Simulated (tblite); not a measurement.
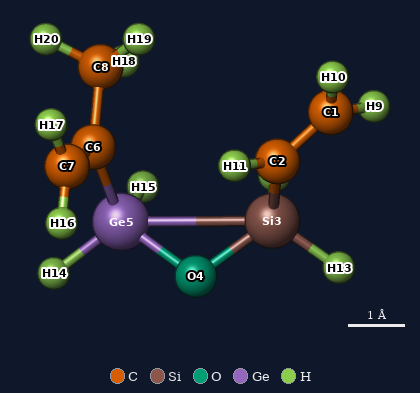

The starting structure (ball-and-stick view, seen at a tilt; atoms are numbered from 1 in the order of the input). Sticks mark near contacts.

## Geometry relaxation, with input and output: C5H12GeOSi (part 1 of 2)

C5H12GeOSi, computed with GFN2-xTB geometry optimisation, gas phase (tblite 0.8.0).

## Input
```
{"job": {"xc": "GFN2-xTB", "basis": "xTB", "kind": "relax"}, "charge": 0, "multiplicity": 1}
C     -2.442900     1.713600    -0.290100
C     -1.430900     1.043800    -0.814700
Si    -1.570400    -0.760400    -1.209900
O     -0.082300    -1.346600    -1.827500
Ge     0.909200    -1.779000    -0.377200
C      1.524000    -0.175400     0.491200
C      2.331200     0.673500    -0.165200
C      1.102400     0.125800     1.903200
H     -3.399000     1.228300    -0.096700
H     -2.345200     2.768400    -0.048100
H     -0.485300     1.541300    -0.986600
H     -2.031000    -1.505500    -0.023200
H     -2.613100    -0.911600    -2.242000
H      2.147500    -2.594700    -0.850000
H      0.099000    -2.649400     0.606400
H      2.636100     0.463100    -1.168800
H      2.685400     1.584300     0.315800
H      0.428000    -0.685500     2.280100
H      0.542000     1.086500     1.932700
H      1.990000     0.190300     2.567400
```

The first line tells a small driver script what to run in tblite; the rest is the geometry in Å.

Run on 1 CPU thread, shared host.

Launch command:
```bash
OMP_NUM_THREADS=1 python <driver script> task.json out
```

## What the program printed
```
step      E/eV     max force
  0    -667.05801    2.050
  1    -667.19523    1.361
  2    -667.26628    0.923
  3    -667.29833    0.612
  4    -667.36967    0.476
  5    -667.39043    0.382
  6    -667.41881    0.405
  7    -667.43813    0.350
  8    -667.45934    0.381
  9    -667.47695    0.427
 10    -667.49535    0.326
 11    -667.51539    0.352
 12    -667.53378    0.331
 13    -667.54822    0.315
 14    -667.55895    0.221
 15    -667.56889    0.205
 16    -667.57905    0.274
 17    -667.58815    0.284
 18    -667.59469    0.175
 19    -667.59947    0.191
 20    -667.60453    0.185
 21    -667.61088    0.268
 22    -667.61807    0.312
 23    -667.62464    0.234
 24    -667.62958    0.148
 25    -667.63304    0.182
 26    -667.63651    0.219
 27    -667.64079    0.209
 28    -667.64470    0.157
 29    -667.64772    0.119
 30    -667.64995    0.091
 31    -667.65178    0.106
 32    -667.65364    0.121
 33    -667.65535    0.091
 34    -667.65670    0.072
 35    -667.65783    0.067
 36    -667.65898    0.085
 37    -667.66042    0.090
 38    -667.66189    0.095
 39    -667.66309    0.069
 40    -667.66387    0.053
 41    -667.66442    0.061
 42    -667.66489    0.071
 43    -667.66535    0.062
 44    -667.66581    0.043
 45    -667.66623    0.038
 46    -667.66623    0.038
 47    -667.66639    0.030
 48    -667.66679    0.032
 49    -667.66689    0.028
 50    -667.66713    0.031
 51    -667.66729    0.034
 52    -667.66754    0.040
 53    -667.66784    0.045
 54    -667.66814    0.039
 55    -667.66839    0.050
 56    -667.66861    0.045
 57    -667.66883    0.036
 58    -667.66909    0.041
 59    -667.66938    0.041
 60    -667.66967    0.042
 61    -667.66995    0.037
 62    -667.67024    0.043
 63    -667.67054    0.046
 64    -667.67078    0.036
 65    -667.67097    0.031
 66    -667.67114    0.039
 67    -667.67135    0.044
 68    -667.67158    0.037
 69    -667.67181    0.038
 70    -667.67201    0.034
 71    -667.67220    0.045
 72    -667.67240    0.045
 73    -667.67261    0.035
 74    -667.67286    0.036
 75    -667.67316    0.047
 76    -667.67355    0.067
 77    -667.67401    0.076
 78    -667.67446    0.065
 79    -667.67486    0.041
 80    -667.67523    0.057
 81    -667.67559    0.058
 82    -667.67591    0.035
 83    -667.67619    0.040
 84    -667.67648    0.043
 85    -667.67688    0.072
 86    -667.67751    0.088
 87    -667.67841    0.079
 88    -667.67930    0.061
 89    -667.68006    0.067
 90    -667.67930    0.180
 91    -667.68142    0.137
 92    -667.68208    0.099
 93    -667.68455    0.067
 94    -667.68532    0.088
 95    -667.68726    0.111
 96    -667.68906    0.099
 97    -667.69057    0.098
 98    -667.69145    0.101
 99    -667.69250    0.084
100    -667.69467    0.123
101    -667.69603    0.124
102    -667.69806    0.107
103    -667.69992    0.089
104    -667.70150    0.080
105    -667.70252    0.069
106    -667.70308    0.097
107    -667.70394    0.050
108    -667.70460    0.045
109    -667.70517    0.050
110    -667.70572    0.045
111    -667.70620    0.044
112    -667.70663    0.042
113    -667.70714    0.056
114    -667.70790    0.061
115    -667.70895    0.072
116    -667.71005    0.070
117    -667.71067    0.065
118    -667.71133    0.061
119    -667.71185    0.053
120    -667.71309    0.051
121    -667.71375    0.040
122    -667.71416    0.042
123    -667.71450    0.051
124    -667.71506    0.065
125    -667.71592    0.071
126    -667.71692    0.071
127    -667.71767    0.096
128    -667.71853    0.069
129    -667.71944    0.059
130    -667.72113    0.065
131    -667.72206    0.073
132    -667.72286    0.063
133    -667.72323    0.058
134    -667.72367    0.045
135    -667.72417    0.059
136    -667.72482    0.055
137    -667.72527    0.049
138    -667.72567    0.039
139    -667.72612    0.044
140    -667.72657    0.046
141    -667.72690    0.047
142    -667.72713    0.036
143    -667.72732    0.032
144    -667.72751    0.033
145    -667.72766    0.032
146    -667.72777    0.025
147    -667.72792    0.029
148    -667.72809    0.031
149    -667.72826    0.029
150    -667.72841    0.029
151    -667.72855    0.035
152    -667.72870    0.039
153    -667.72884    0.030
154    -667.72895    0.025
155    -667.72904    0.020
156    -667.72912    0.022
157    -667.72922    0.022
158    -667.72931    0.022
159    -667.72938    0.020
160    -667.72943    0.024
161    -667.72947    0.021
162    -667.72952    0.013
163    -667.72955    0.010
164    -667.72957    0.014
165    -667.72959    0.017
166    -667.72962    0.015
167    -667.72966    0.014
168    -667.72969    0.012
169    -667.72972    0.017
170    -667.72976    0.018
171    -667.72980    0.021
172    -667.72984    0.016
173    -667.72985    0.009
174    -667.72987    0.010
175    -667.72988    0.012
176    -667.72991    0.016
177    -667.72993    0.015
178    -667.72996    0.017
179    -667.72999    0.018
180    -667.73003    0.017
181    -667.73007    0.015
182    -667.73010    0.011
183    -667.73012    0.012
184    -667.73015    0.014
185    -667.73019    0.016
186    -667.73023    0.020
187    -667.73027    0.019
188    -667.73032    0.015
189    -667.73037    0.016
190    -667.73042    0.015
191    -667.73046    0.014
192    -667.73050    0.017
193    -667.73052    0.021
194    -667.73055    0.014
195    -667.73058    0.010
196    -667.73059    0.009
197    -667.73061    0.010
198    -667.73063    0.009
199    -667.73064    0.010
200    -667.73066    0.011
201    -667.73068    0.013
202    -667.73071    0.017
203    -667.73076    0.019
204    -667.73081    0.021
205    -667.73086    0.020
206    -667.73091    0.018
207    -667.73096    0.018
208    -667.73104    0.025
209    -667.73113    0.025
210    -667.73120    0.019
211    -667.73127    0.020
212    -667.73133    0.022
213    -667.73139    0.028
214    -667.73144    0.020
215    -667.73148    0.012
216    -667.73151    0.013
217    -667.73154    0.020
218    -667.73157    0.024
219    -667.73161    0.016
220    -667.73163    0.011
221    -667.73165    0.008
222    -667.73167    0.009
223    -667.73168    0.009
224    -667.73170    0.009
225    -667.73171    0.008
226    -667.73172    0.010
227    -667.73174    0.008
228    -667.73174    0.007
229    -667.73175    0.006
230    -667.73176    0.005
231    -667.73176    0.005
232    -667.73177    0.005
233    -667.73177    0.005
234    -667.73178    0.006
235    -667.73178    0.006
236    -667.73179    0.006
237    -667.73180    0.005
238    -667.73180    0.005
239    -667.73180    0.004
240    -667.73181    0.006
241    -667.73181    0.006
242    -667.73182    0.007
243    -667.73182    0.006
244    -667.73183    0.007
245    -667.73184    0.008
246    -667.73185    0.009
247    -667.73186    0.008
248    -667.73187    0.009
249    -667.73188    0.007
250    -667.73190    0.010
251    -667.73192    0.013
252    -667.73194    0.014
253    -667.73198    0.017
254    -667.73201    0.016
255    -667.73206    0.016
256    -667.73210    0.015
257    -667.73215    0.019
258    -667.73219    0.018
259    -667.73224    0.018
260    -667.73229    0.023
261    -667.73236    0.028
262    -667.73243    0.027
263    -667.73249    0.026
264    -667.73254    0.026
265    -667.73260    0.026
266    -667.73265    0.025
267    -667.73272    0.022
268    -667.73278    0.020
269    -667.73283    0.016
270    -667.73291    0.024
271    -667.73299    0.030
272    -667.73305    0.028
273    -667.73308    0.026
274    -667.73312    0.016
275    -667.73316    0.011
276    -667.73322    0.019
277    -667.73327    0.025
278    -667.73333    0.021
279    -667.73336    0.010
280    -667.73338    0.010
281    -667.73339    0.010
282    -667.73340    0.009
283    -667.73341    0.010
284    -667.73342    0.008
285    -667.73343    0.007
286    -667.73344    0.006
287    -667.73345    0.006
288    -667.73346    0.006
289    -667.73347    0.007
290    -667.73348    0.006
291    -667.73349    0.007
292    -667.73350    0.006
293    -667.73351    0.006
294    -667.73351    0.005
295    -667.73352    0.005
296    -667.73352    0.005
297    -667.73353    0.009
298    -667.73354    0.010
299    -667.73356    0.010
300    -667.73357    0.008
301    -667.73358    0.011
302    -667.73360    0.009
303    -667.73361    0.008
304    -667.73362    0.007
305    -667.73364    0.008
306    -667.73366    0.012
307    -667.73369    0.013
308    -667.73372    0.013
309    -667.73374    0.013
310    -667.73377    0.013
311    -667.73380    0.025
312    -667.73386    0.019
313    -667.73392    0.019
314    -667.73397    0.031
315    -667.73401    0.015
316    -667.73398    0.030
317    -667.73408    0.015
318    -667.73410    0.012
319    -667.73415    0.010
320    -667.73417    0.012
321    -667.73421    0.011
322    -667.73424    0.009
323    -667.73427    0.014
324    -667.73429    0.016
325    -667.73432    0.012
326    -667.73435    0.010
327    -667.73436    0.009
328    -667.73438    0.008
329    -667.73439    0.006
330    -667.73440    0.005
331    -667.73440    0.004
```

## Trajectory as extended XYZ (Å, eV, eV/Å), 12 frames, from step=0 to step=331
```
20
Properties=species:S:1:pos:R:3:forces:R:3 step=0 energy=-667.05801
C    -2.4429    1.7136   -0.2901   -0.0780   0.2480   0.0670
C    -1.4309    1.0438   -0.8147    0.1190   0.2730   0.2760
Si   -1.5704   -0.7604   -1.2099    0.4300  -0.8130  -1.1570
O    -0.0823   -1.3466   -1.8275   -1.3660   0.2080   1.5150
Ge    0.9092   -1.7790   -0.3772    0.5670  -0.9550  -0.4290
C     1.5240   -0.1754    0.4912    0.7040   1.2910   0.0490
C     2.3312    0.6735   -0.1652   -0.5690  -0.3740   0.8920
C     1.1024    0.1258    1.9032   -0.4480  -0.1580   0.3890
H    -3.3990    1.2283   -0.0967    0.3550   0.2920  -0.0460
H    -2.3452    2.7684   -0.0481   -0.2450  -0.2090   0.0040
H    -0.4853    1.5413   -0.9866   -0.0150   0.1200  -0.0140
H    -2.0310   -1.5055   -0.0232    0.0800   0.0180  -0.0590
H    -2.6131   -0.9116   -2.2420    0.4020  -0.1900  -0.0380
H     2.1475   -2.5947   -0.8500   -0.4960   0.1800  -0.1680
H     0.0990   -2.6494    0.6064    0.1030   0.1330  -0.3030
H     2.6361    0.4631   -1.1688    0.1280   0.0580  -0.2540
H     2.6854    1.5843    0.3158   -0.0150  -0.2200  -0.2750
H     0.4280   -0.6855    2.2801    0.5480   0.6850  -0.2010
H     0.5420    1.0865    1.9327    0.4160  -0.6120   0.1190
H     1.9900    0.1903    2.5674   -0.6200   0.0240  -0.3660
20
Properties=species:S:1:pos:R:3:forces:R:3 step=30 energy=-667.64995
C    -2.4863    1.8298   -0.2859    0.0530  -0.0250   0.0700
C    -1.5500    1.0539   -0.8110   -0.0180  -0.0240   0.0060
Si   -1.7627   -0.7808   -1.2071    0.0700  -0.0400  -0.0070
O    -0.3108   -1.5163   -1.2682    0.0220  -0.0420   0.0610
Ge    1.1029   -1.8843   -0.2864   -0.0760   0.0410  -0.0290
C     1.6626   -0.1865    0.5458    0.0240   0.0210   0.0080
C     2.4003    0.6808   -0.1316    0.0000   0.0240  -0.0190
C     1.1193    0.1176    1.9107   -0.0060   0.0360  -0.0020
H    -3.4691    1.4547   -0.0428    0.0510  -0.0280  -0.0480
H    -2.3204    2.8705   -0.0457    0.0060   0.0070  -0.0640
H    -0.5774    1.4892   -1.0263   -0.0530   0.0050   0.0240
H    -2.5819   -1.4109   -0.1677   -0.0380  -0.0090   0.0400
H    -2.2817   -1.0376   -2.5505    0.0040   0.0400  -0.0130
H     2.0392   -2.4891   -1.3095   -0.0540   0.0370   0.0210
H     0.6265   -2.8882    0.7524    0.0280   0.0070  -0.0640
H     2.7891    0.4478   -1.1106   -0.0120  -0.0310  -0.0230
H     2.6428    1.6621    0.2511    0.0370  -0.0210   0.0480
H     0.4310   -0.6644    2.2344    0.0090   0.0400  -0.0030
H     0.5942    1.0705    1.9071   -0.0610   0.0130   0.0150
H     1.9274    0.1920    2.6386    0.0120  -0.0540  -0.0200
20
Properties=species:S:1:pos:R:3:forces:R:3 step=60 energy=-667.66967
C    -2.4665    1.8204   -0.2930   -0.0160   0.0130   0.0270
C    -1.5479    1.0134   -0.7987   -0.0010   0.0130   0.0210
Si   -1.8233   -0.8119   -1.1866    0.0010  -0.0020  -0.0070
O    -0.4178   -1.6226   -1.1202    0.0130  -0.0150   0.0030
Ge    1.1043   -1.8619   -0.2919   -0.0090  -0.0050   0.0070
C     1.6519   -0.1629    0.5450    0.0330  -0.0020  -0.0120
C     2.4370    0.6778   -0.1128   -0.0050   0.0100  -0.0030
C     1.1051    0.1460    1.9074    0.0010   0.0170  -0.0190
H    -3.4584    1.4667   -0.0611   -0.0040   0.0000  -0.0120
H    -2.2841    2.8642   -0.0808    0.0150  -0.0080  -0.0170
H    -0.5649    1.4250   -1.0067    0.0060  -0.0180  -0.0090
H    -2.7492   -1.3943   -0.2112   -0.0100  -0.0110   0.0270
H    -2.2561   -1.0213   -2.5692    0.0020   0.0030  -0.0100
H     1.9920   -2.3340   -1.4193   -0.0020   0.0000   0.0140
H     0.8147   -2.9475    0.7283    0.0050   0.0030  -0.0340
H     2.8267    0.4343   -1.0899   -0.0050  -0.0020   0.0110
H     2.7221    1.6392    0.2905    0.0140  -0.0060   0.0060
H     0.3831   -0.6115    2.2139   -0.0010   0.0230  -0.0090
H     0.6162    1.1183    1.9106   -0.0330   0.0110   0.0240
H     1.9097    0.1733    2.6424   -0.0030  -0.0240  -0.0100
```

Run time: the GFN2-xTB geometry optimisation behind this (20 atoms in its input) took 2.4 s (wall time) on one thread of Intel Xeon 6975P-C. The machine was shared, so the time is rough.
